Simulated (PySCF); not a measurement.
Geometry relaxation, with input and output: CH3F3Si (part 1 of 2)

The run: geometry relaxation of CH3F3Si, SMILES FC(F)(F)[SiH3]. Method and program: PBE0/def2-TZVP, RKS, dispersion D4 (PySCF 2.14.0).

The geometry: force field. Figures and captions count atoms from 1; the log counts them from 0 in places.

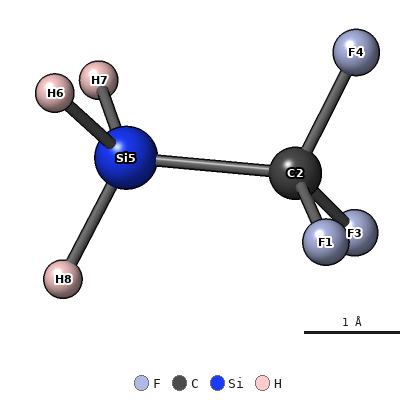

*The input geometry (ball-and-stick view, seen at a tilt; atoms are numbered from 1 in the order of the input).*

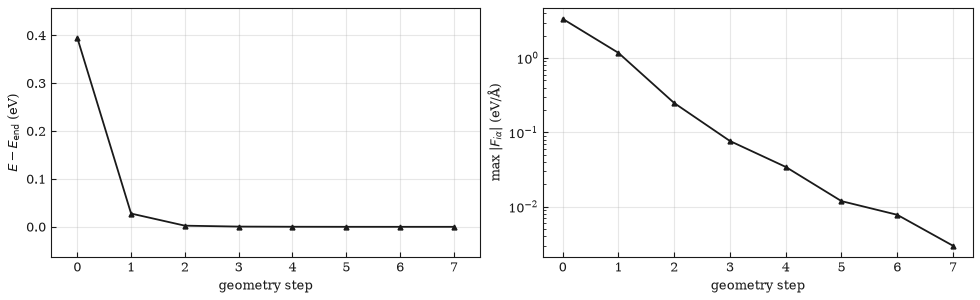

*Progress of the relaxation, step by step (steps are counted from 0).*

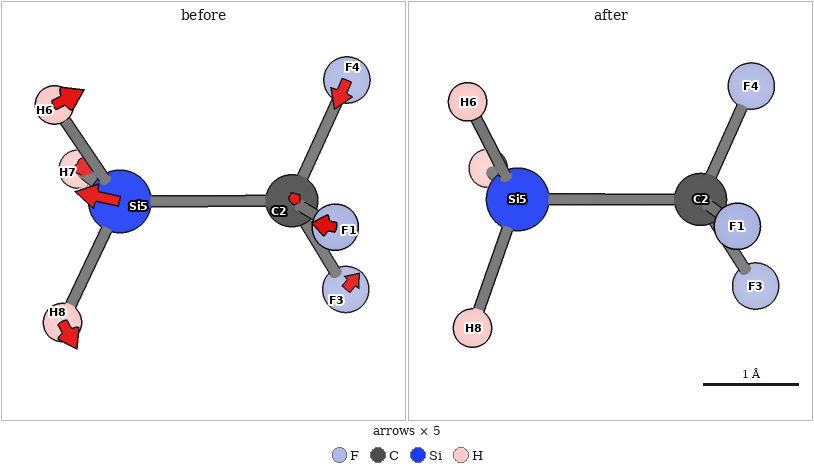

*Before (left) and after (right) the relaxation, at one scale (ball-and-stick view, seen on its broad side). The red arrows give the displacements, magnified 5 times.*

Si5 moves most after the best rigid fit: 0.099 Å. Largest moves by element: Si 0.099 Å, H 0.078 Å, F 0.070 Å, C 0.025 Å. Among the contacts that change: C2–Si5 1.821 → 1.933 Å, C2–F4 1.436 → 1.345 Å, Si5–H6 1.522 → 1.480 Å, F1–C2 1.375 → 1.345 Å. Among the angles that change: H6–Si5–H7 105.1° → 111.6°, C2–Si5–H6 112.6° → 107.3°, H7–Si5–H8 107.3° → 111.6°. After 7 geometry steps the energy has fallen by 0.395 eV. The largest force component goes from 3.4 to 0.003 eV/Å. (Atoms are counted from 1 in the order of the input.)

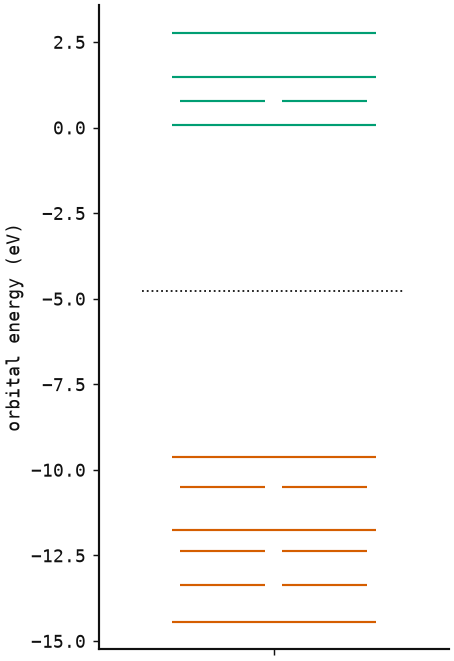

*Orbital energies near the frontier; the dotted line parts filled from empty levels, and levels within 0.02 eV of each other stand side by side.*

Highest filled −9.63 eV, lowest empty 0.08 eV, 9.71 eV apart.

The input that produced these results follows, with the program's output.

Input file (calc.py)
```python
from pyscf import gto, dft
from pyscf.geomopt.geometric_solver import kernel as optimise

system = gto.Mole()
system.atom = 'input.xyz'
system.basis = 'def2-tzvp'
system.spin = 0
system.charge = 0
system.max_memory = 1860
system.verbose = 3
system.build()

ks = dft.RKS(system)
ks.xc = 'pbe0'
ks = ks.density_fit(auxbasis='def2-universal-jkfit')
ks.max_cycle = 100
ks.conv_tol = 1e-09
ks.grids.level = 4
ks.disp = 'd4'
converged, mol_eq = optimise(ks, maxsteps=100)
print('converged:', converged)
print(mol_eq.tostring())

ks.reset(mol_eq)
system = mol_eq
ks.kernel()
e_final = ks.e_tot
print(f'total energy: {e_final:.8f} hartree')
```

File input.xyz
```
8
CH3F3Si
F      0.437600    -1.098000     1.566400
C      0.604500    -0.661500     0.273200
F      0.515800    -1.773400    -0.510400
F      1.961800    -0.197700     0.211400
Si    -0.584700     0.600200    -0.282000
H     -0.539900     1.861700     0.567900
H     -0.338800     1.059700    -1.667400
H     -1.964000     0.151900    -0.214800
```

Launched with:
```bash
OMP_NUM_THREADS=1 python calc.py
```

Output
```
#|     Arguments passed to driver run_optimizer():      |#
customengine              <pyscf.geomopt.geometric_solver.PySCFEngine object>
maxiter                   100
----------------------------------------------------------
Custom engine selected.
Bonds will be generated from interatomic distances less than 1.20 times sum of covalent radii
24 internal coordinates being used (instead of 24 Cartesians)
Internal coordinate system (atoms numbered from 1):
Distance 1-2
Distance 2-3
Distance 2-4
Distance 2-5
Distance 5-6
Distance 5-7
Distance 5-8
Angle 1-2-3
Angle 1-2-4
Angle 1-2-5
Angle 3-2-4
Angle 3-2-5
Angle 4-2-5
Angle 2-5-6
Angle 2-5-7
Angle 2-5-8
Angle 6-5-7
Angle 6-5-8
Angle 7-5-8
Dihedral 1-2-5-6
Dihedral 1-2-5-7
Dihedral 1-2-5-8
Dihedral 3-2-5-6
Dihedral 3-2-5-7
Dihedral 3-2-5-8
Dihedral 4-2-5-6
Dihedral 4-2-5-7
Dihedral 4-2-5-8
Translation-X 1-8
Translation-Y 1-8
Translation-Z 1-8
Rotation-A 1-8
Rotation-B 1-8
Rotation-C 1-8
<class 'geometric.internal.Distance'> : 7
<class 'geometric.internal.Angle'> : 12
<class 'geometric.internal.Dihedral'> : 9
<class 'geometric.internal.TranslationX'> : 1
<class 'geometric.internal.TranslationY'> : 1
<class 'geometric.internal.TranslationZ'> : 1
<class 'geometric.internal.RotationA'> : 1
<class 'geometric.internal.RotationB'> : 1
<class 'geometric.internal.RotationC'> : 1
> ===== Optimization Info: ====
> Job type: Energy minimization
> Maximum number of optimization cycles: 100
> Initial / maximum trust radius (Angstrom): 0.100 / 0.300
> Convergence Criteria:
> Will converge when all 5 criteria are reached:
>  |Delta-E| < 1.00e-06
>  RMS-Grad  < 3.00e-04
>  Max-Grad  < 4.50e-04
>  RMS-Disp  < 1.20e-03
>  Max-Disp  < 1.80e-03
> === End Optimization Info ===

Geometry optimization cycle 1
Cartesian coordinates (Angstrom)
 Atom        New coordinates             dX        dY        dZ
   F   0.437600  -1.098000   1.566400    0.000000  0.000000 -0.000000
   C   0.604500  -0.661500   0.273200    0.000000  0.000000  0.000000
   F   0.515800  -1.773400  -0.510400    0.000000  0.000000  0.000000
   F   1.961800  -0.197700   0.211400    0.000000  0.000000  0.000000
  Si  -0.584700   0.600200  -0.282000    0.000000  0.000000  0.000000
   H  -0.539900   1.861700   0.567900    0.000000 -0.000000  0.000000
   H  -0.338800   1.059700  -1.667400    0.000000  0.000000  0.000000
   H  -1.964000   0.151900  -0.214800    0.000000  0.000000  0.000000

WARN: Mole.unit (angstrom) is changed to Bohr

converged SCF energy = -628.620503218135
--------------- DFRKS_Scanner gradients ---------------
         x                y                z
0 F    -0.0015548548    -0.0123500139     0.0265801345
1 C    -0.0655000132     0.0423808312    -0.0269991606
2 F    -0.0064409323    -0.0165542646    -0.0098549512
3 F     0.0491931383     0.0169144130     0.0011869266
4 Si     0.0273027094    -0.0614774953     0.0073316546
5 H    -0.0050760831     0.0133881811     0.0028700015
6 H    -0.0058355196     0.0060717469     0.0011888900
7 H     0.0079003093     0.0116307002    -0.0022931093
----------------------------------------------
cycle 1: E = -628.620503218  dE = -628.621  norm(grad) = 0.125953
Step    0 : Gradient = 4.453e-02/8.256e-02 (rms/max) Energy = -628.6205032181
Hessian Eigenvalues: 2.30000e-02 5.00000e-02 5.00000e-02 ... 4.01831e-01 5.00189e-01 5.23129e-01

Geometry optimization cycle 2
Cartesian coordinates (Angstrom)
 Atom        New coordinates             dX        dY        dZ
   F   0.444528  -1.079411   1.547989    0.006928  0.018589 -0.018411
   C   0.613872  -0.672704   0.277976    0.009372 -0.011204  0.004776
   F   0.558374  -1.766366  -0.500107    0.042574  0.007034  0.010293
   F   1.903071  -0.223435   0.202778   -0.058729 -0.025735 -0.008622
  Si  -0.620080   0.664937  -0.288741   -0.035380  0.064737 -0.006741
   H  -0.508125   1.852779   0.587130    0.031775 -0.008921  0.019230
   H  -0.303352   1.049946  -1.683060    0.035448 -0.009754 -0.015660
   H  -1.995035   0.116807  -0.200545   -0.031035 -0.035093  0.014255
converged SCF energy = -628.633998043472
--------------- DFRKS_Scanner gradients ---------------
         x                y                z
0 F     0.0036029477    -0.0013981512     0.0028076200
1 C    -0.0228385963     0.0051757815    -0.0038746539
2 F     0.0022788647     0.0001695527    -0.0004044994
3 F     0.0113582091     0.0011390958     0.0005302997
4 Si     0.0108065960    -0.0105152382     0.0028192816
5 H    -0.0021505724     0.0011649276    -0.0017512300
6 H    -0.0016417440     0.0023371801     0.0000244977
7 H    -0.0014342589     0.0019231356    -0.0001433229
----------------------------------------------
cycle 2: E = -628.633998043  dE = -0.0134948  norm(grad) = 0.0313126
Step    1 : Displace = 4.752e-02/7.417e-02 (rms/max) Trust = 1.000e-01 (=) Grad = 1.107e-02/2.374e-02 (rms/max) E (change) = -628.6339980435 (-1.349e-02) Quality = 1.202
Hessian Eigenvalues: 2.29999e-02 4.99999e-02 5.00000e-02 ... 3.80108e-01 5.01741e-01 5.28101e-01

Geometry optimization cycle 3
Cartesian coordinates (Angstrom)
 Atom        New coordinates             dX        dY        dZ
   F   0.423458  -1.063889   1.537561   -0.021069  0.015523 -0.010428
   C   0.623395  -0.669482   0.273173    0.009524  0.003222 -0.004804
   F   0.553155  -1.764337  -0.500530   -0.005220  0.002029 -0.000423
   F   1.885729  -0.208137   0.194365   -0.017342  0.015298 -0.008414
  Si  -0.632824   0.682169  -0.291404   -0.012744  0.017232 -0.002663
   H  -0.483200   1.844509   0.611400    0.024926 -0.008270  0.024270
   H  -0.285601   1.030124  -1.687313    0.017751 -0.019822 -0.004252
   H  -1.988876   0.091969  -0.194707    0.006159 -0.024838  0.005838
converged SCF energy = -628.634928208952
--------------- DFRKS_Scanner gradients ---------------
         x                y                z
0 F    -0.0003171061     0.0014659161    -0.0027783533
1 C     0.0010045019    -0.0048310546     0.0028783172
2 F    -0.0008616925     0.0022157479     0.0003933190
3 F    -0.0014810373     0.0015888804    -0.0007815195
4 Si     0.0020103428     0.0002751040     0.0002566192
5 H    -0.0002318138    -0.0001567920    -0.0003132656
6 H     0.0002208159    -0.0001311911     0.0001380105
7 H    -0.0003613567    -0.0004244397     0.0002057660
----------------------------------------------
cycle 3: E = -628.634928209  dE = -0.000930165  norm(grad) = 0.00765079
Step    2 : Displace = 2.427e-02/3.565e-02 (rms/max) Trust = 1.414e-01 (+) Grad = 2.705e-03/5.713e-03 (rms/max) E (change) = -628.6349282090 (-9.302e-04) Quality = 0.929
Hessian Eigenvalues: 2.29985e-02 4.99991e-02 5.00000e-02 ... 3.84391e-01 5.09460e-01 5.34007e-01

Geometry optimization cycle 4
Cartesian coordinates (Angstrom)
 Atom        New coordinates             dX        dY        dZ
   F   0.425122  -1.064146   1.537807    0.001664 -0.000257  0.000246
   C   0.625183  -0.666890   0.271339    0.001788  0.002591 -0.001834
   F   0.559642  -1.768043  -0.497092    0.006488 -0.003706  0.003437
   F   1.891982  -0.216208   0.198750    0.006252 -0.008071  0.004385
  Si  -0.637142   0.684053  -0.294015   -0.004318  0.001884 -0.002611
   H  -0.482953   1.844083   0.612851    0.000247 -0.000427  0.001451
   H  -0.292972   1.034695  -1.690284   -0.007371  0.004571 -0.002971
   H  -1.992181   0.095233  -0.196762   -0.003305  0.003264 -0.002055
converged SCF energy = -628.634998832492
--------------- DFRKS_Scanner gradients ---------------
         x                y                z
0 F     0.0006401640     0.0000029539    -0.0014903020
1 C    -0.0009717590    -0.0009500937     0.0011076899
2 F     0.0002382309     0.0005956893     0.0006751742
3 F    -0.0001170412     0.0000555851    -0.0001351985
4 Si     0.0001915665     0.0003296686    -0.0002412835
5 H    -0.0000707794     0.0001107206     0.0000285105
6 H     0.0001667732    -0.0000850453     0.0000062313
7 H    -0.0000918583    -0.0000574972     0.0000495204
----------------------------------------------
cycle 4: E = -628.634998832  dE = -7.06235e-05  norm(grad) = 0.00262265
Step    3 : Displace = 6.596e-03/1.111e-02 (rms/max) Trust = 2.000e-01 (+) Grad = 9.272e-04/1.753e-03 (rms/max) E (change) = -628.6349988325 (-7.062e-05) Quality = 1.094
Hessian Eigenvalues: 2.29790e-02 4.99913e-02 5.00000e-02 ... 3.92582e-01 4.68468e-01 5.19381e-01
```

Timing: the PySCF run behind this (8 atoms in its input) needed 8.8 min of wall time on one thread of Intel Xeon at 2.5 GHz (Skylake/Cascade Lake). The host was shared with other jobs, which can slow a run.
